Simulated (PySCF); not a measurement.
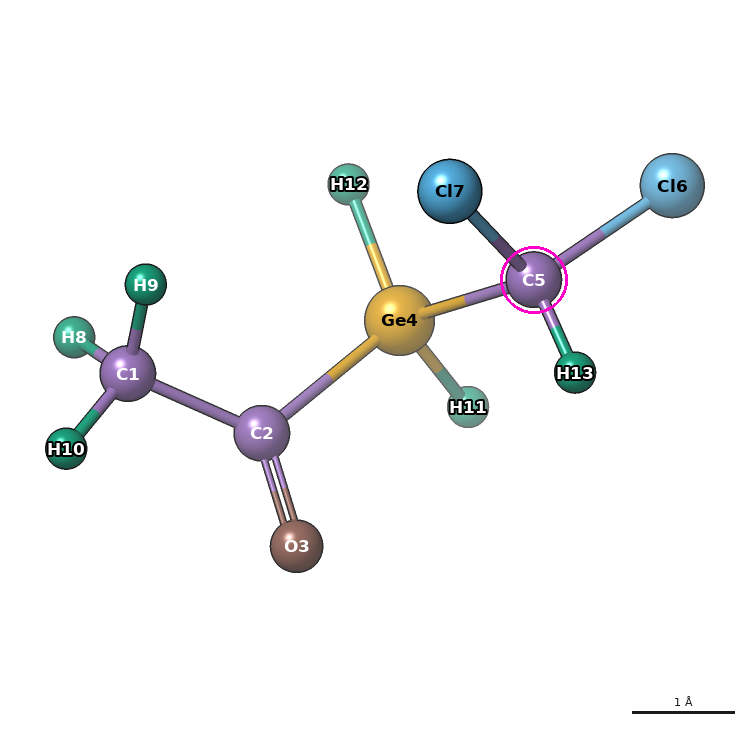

Orthographic view. Distant atoms are faded towards the background colour. The geometry was computed by an optimisation with PBE0-D3(BJ)/def2-SVP. No frequency run is at hand to confirm it as a minimum.

Question: Which atoms are bonded to the circled atom?

Answer: The circled atom is C5; it is bonded to Ge4, Cl6, Cl7, H13.

Question: Which two atoms are farthest apart in space?

Answer: Cl6 and H10, 6.63 Å.

Question: Of Ge4 and C5, which is nearer the viewer?

Answer: C5; the bond to Ge4 points away from the viewer, so it looks shorter than its 1.98 Å.

Question: Which atom is nearest the viewer?

Answer: Cl7, 1.7 Å in front of the mean position.

Time and hardware: the PBE0-D3(BJ)/def2-SVP geometry optimisation behind this (13 atoms in its input) needed 4.2 min of wall time on one thread of Arm Neoverse N1, with a peak memory of 0.66 GiB. The host was shared with other jobs.
